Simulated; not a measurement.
**Run report: Si₂As, single-point calculation**

- system: Si₂As (3 atoms in the cell)
- method: DFT r2SCAN, scalar-relativistic, plane waves, PAW, no spin polarisation

The structure was made by swapping elements on the sites of another compound; it need not be a known phase. It belongs to a series of runs on one base structure; here: YCd2 type (P-3m1, No. 164). Figures and captions count atoms from 1; the log counts them from 0 in places.

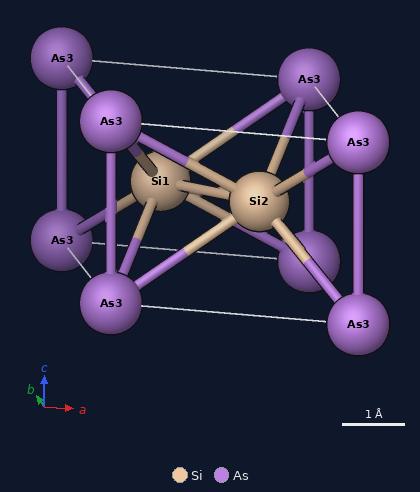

The input geometry (ball-and-stick view of the cell of the calculation, seen slightly off an axis; atoms are numbered from 1 in the order of the input).

Input file:
```yaml
crystal:
  lattice:
    - [4.2929780203, 0.0, 0.0]
    - [-2.1464890101, 3.7178280235, 0.0]
    - [0.0, 0.0, 3.0785970392]
  atoms:
    - { symbol: Si, position: [0.3333333333, 0.6666666667, 0.4783] }
    - { symbol: Si, position: [0.6666666667, 0.3333333333, 0.5217] }
    - { symbol: As, position: [0.0, 0.0, 0.0] }
basis:
  ecutwfc: 500
kpoints:
  mp_grid: { grid: [6, 6, 6] }
hamiltonian:
  xc: r2scan
scf:
  occupations: { method: gaussian, width: 0.1 }
  lower_state_search: "off"
output:
  forces: true
  stress: true
  eigenvalues: true
```

Run on 1 thread of Intel Xeon (Sapphire Rapids), 176 GiB of memory available, shared host.

Launched with:
```bash
dft run input.yaml --threads 1 --pin off --max-ram 2560MiB --backend cpu --events-out ev --progress --plain --runs-dir out
```

Output:
```
Engine: dft, x86_64-unknown-linux-gnu
Pseudopotentials: kind: paw
Pseudopotential: Si, paw, valence charge 4, recommended cutoff 500 eV (meta_gga), Si.paw
Pseudopotential: As, paw, valence charge 15, recommended cutoff 500 eV (meta_gga), As.paw
Functional definition: r2SCAN
  parameter k0 = 0.174
  parameter k1 = 0.065
  parameter a1 = 4.9479
  exchange = r2scan_x(k0 = k0, k1 = k1, a1 = a1)
  correlation = r2scan_c
Crystal: 3 atoms, lattice volume = 49.136 Å³
Basis set: ecut = 500 eV, 1277 PW (Γ), exchange–correlation on 128×128×96 points (64 copies of the dense FFT grid, shifted against one another)
Bands: 16, of which v1, the nominal top of the filled ones, is band 12 counted from 1 (11 counted from 0)
Symmetry: 12 space group operations
Space group: P-3m1 (ITA 164), of the structure as read, at distance tolerance 3.7e-5 Å
k-points: 34 of 216
Non-local potential: Si, projectors of the file, l = 0: 2, l = 1: 2, l = 2: 2
Non-local potential: As, projectors of the file, l = 0: 2, l = 1: 2, l = 2: 3, l = 3: 1
PAW form: soft (Blöchl's): semilocal exchange-correlation on the pseudo side does not see the compensation charge
PAW frozen core: Si, regenerated for the run's functional (the file was generated under x = pbe(κ = 0.804, μ = 0.2195149727645171), c = pbe(β = 0.06672455060314922))
PAW frozen core: As, regenerated for the run's functional (the file was generated under x = pbe(κ = 0.804, μ = 0.2195149727645171), c = pbe(β = 0.06672455060314922))
PAW one-centre angular grid: Si, 302 points (default); XC on 160 Gauss nodes
PAW one-centre angular grid: As, 590 points (default); XC on 160 Gauss nodes
Initial density: superposition of atomic densities (neutral atoms: chi_scale 0, normalization atom), corrected by the library's trained network
Initial wavefunctions: pseudopotential atomic-orbital guess
Functional: x = r2scan, c = r2scan; τ floored in thin density (d = 2e-4 eV/Å³)
SCF iter   1: F=-6140.440033 eV  HF=-6140.426155 eV  |F-HF|=1.39e-2  |Δ(HF+E_count)|=         —  Δρ=5.56e-3  dr2=2.36e-2  dr2_τ=6.43e-3  ethr=1.77e-3  ⟨swp⟩=5.2  Hψ=3106  notcnv=0
preconditioner: auto → none  [metal: Δε(μ)=0.046 eV  Ē_g=9.524 eV  σ=0.100 eV  W_gap=0.24  n_scr=8 (ndim 8)  ℏωp=19.1 eV  f_vac=0.000  D(μ)=1.84/eV (n_scr^D=8)  sad-step TF]
SCF iter   2: F=-6140.453436 eV  HF=-6140.455930 eV  |F-HF|=2.49e-3  |Δ(HF+E_count)|=   2.98e-2  Δρ=3.58e-3  dr2=7.69e-3  dr2_τ=3.90e-5  ethr=1.03e-4  ⟨swp⟩=2.0  Hψ=1482  notcnv=0  defer=14
SCF iter   3: F=-6140.455563 eV  HF=-6140.455643 eV  |F-HF|=7.97e-5  |Δ(HF+E_count)|=   2.88e-4  Δρ=1.14e-3  dr2=4.77e-4  dr2_τ=1.46e-5  ethr=3.34e-5  ⟨swp⟩=2.1  Hψ=850  notcnv=0  defer=14
SCF iter   4: F=-6140.455648 eV  HF=-6140.455698 eV  |F-HF|=5.03e-5  |Δ(HF+E_count)|=   5.57e-5  Δρ=4.17e-4  dr2=1.19e-4  dr2_τ=1.22e-6  ethr=2.07e-6  ⟨swp⟩=2.0  Hψ=856  notcnv=0  defer=14
SCF iter   5: F=-6140.455706 eV  HF=-6140.455704 eV  |F-HF|=2.39e-6  |Δ(HF+E_count)|=   5.37e-6  Δρ=8.51e-5  dr2=2.53e-6  dr2_τ=3.16e-8  ethr=5.16e-7  ⟨swp⟩=2.0  Hψ=873  notcnv=0  defer=14
SCF iter   6: F=-6140.455706 eV  HF=-6140.455705 eV  |F-HF|=2.00e-7  |Δ(HF+E_count)|=   1.70e-6  Δρ=1.58e-5  dr2=1.01e-7  dr2_τ=2.07e-9  ethr=1.10e-8  ⟨swp⟩=2.0  Hψ=757  notcnv=0  defer=14
SCF iter   7: F=-6140.455706 eV  HF=-6140.455706 eV  |F-HF|=1.92e-8  |Δ(HF+E_count)|=   2.31e-7  Δρ=4.98e-6  dr2=1.01e-8  dr2_τ=1.45e-10  ethr=4.35e-10  ⟨swp⟩=6.2  Hψ=2450  notcnv=0
SCF 1 converged in 7 iterations: F = -6140.455706 eV  dr2 = 1.01e-8
  greatest PAW one-centre occupation: 0.999 electrons in one spin orbital (limit 2), on the As atom at site 2 (counted from 0), in its partial waves of l = 2
```

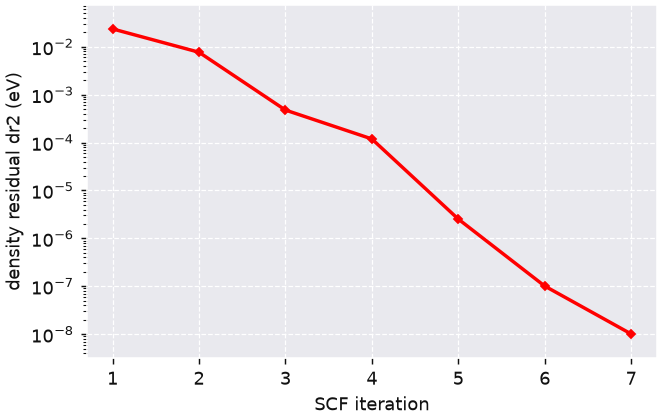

Convergence of the self-consistent field: density residual dr2 against the SCF iteration. The residual falls at every step.

```
SCF converged after 7 iterations
Free energy (F): -6140.455706 eV
Harris-Foulkes:  -6140.455706 eV  (|F-HF|=1.92e-8)
Internal energy: -6140.446687 eV  (E = F + TS)
E sigma→0 (E₀):  -6140.451196 eV
Entropy (-TS):   -0.009019 eV (-3.006 meV/atom)
Fermi energy:    10.970284 eV
--- Per-component energies (eV) ---
  E_band       = -196.062802
  E_kinetic    = 183.224502
  E_local      = -1912.647002  (includes V_loc(G=0)·N_el)
  E_nonlocal   = -621.203477
  E_hartree    = 1056.915145
  E_xc         = -177.719234
  E_vxc        = -186.130644  (∫ρ·V_xc dr)
  E_paw        = -2884.639315  (= ΣΔE_a)
  E_vpaw       = 217.677532  (= ΣTr[D̂ρ^β])
  E_aug_tail   = 0.000006  (compensation charges beyond the density's cutoff)
  E_vtau       = 9.187873  (kinetic-family band-sum trace: ∫τ·v_τ [+ j·A + Jᵃ·Aᵃ] dr)
  E_ewald      = -1782.767038
  E_core_change = -1.610274  (= ΣΔE_core)
  E_smearing   = -0.009019  (= −TS)
  E_closure    = 0.000000  (closes the sum)
  Σ components = -6140.455706   (vs F -6140.455706, Δ=0.00e0)
--- Forces (eV/Å), atoms counted from 1 ---
  atom   1  Si     0.00000000     0.00000000    -0.07519059
  atom   2  Si     0.00000000    -0.00000000     0.07519059
  atom   3  As     0.00000000     0.00000000     0.00000000
  max |Σ_I F_I| component: 2.31e-18 eV/Å
--- Stress (GPa, compression-positive) ---
        1.142743      -0.000000       0.000000
       -0.000000       1.142743       0.000000
        0.000000       0.000000      -1.093749
  P = ⅓ Tr σ = 0.3972 GPa (3.972 kbar)
--- Band table (eV; the first three rows and the last of 34) ---
  k-point 0: bands = ["-26.0110", "-25.9899", "-25.9899", "-25.9751", "-25.9751", "-4.4382", "4.4220", "6.8545", "6.8545", "7.4411", "7.4411", "7.8810", "10.7778", "14.7812", "18.0212", "19.8607"]
  k-point 1: bands = ["-26.0038", "-25.9921", "-25.9921", "-25.9748", "-25.9748", "-3.9970", "4.1793", "7.2944", "7.2944", "7.7724", "7.7724", "8.2394", "8.5001", "15.7715", "17.5526", "17.7774"]
  k-point 2: bands = ["-25.9966", "-25.9966", "-25.9894", "-25.9743", "-25.9743", "-2.6881", "2.1922", "7.9031", "8.5421", "8.5421", "8.6539", "8.6539", "9.5971", "12.5359", "14.2330", "14.2330"]
  k-point 33: bands = ["-25.9992", "-25.9992", "-25.9818", "-25.9737", "-25.9737", "0.4403", "3.2588", "3.2588", "3.7797", "5.4272", "5.4272", "12.1572", "14.1062", "14.1062", "15.1546", "15.1546"]
```

Key numbers:

- outcome: converged
- space group (tolerance 0.01 Å): P-3m1 (164)
- electrons treated: 23
- free energy: −6140.4557 eV
- Fermi energy: 10.970 eV
- gap on the k-point mesh: none (metallic)
- pressure: 0.40 GPa
- largest force (length of the vector): 0.075 eV/Å
- wall time: 4 s
- peak memory: 0.48 GiB
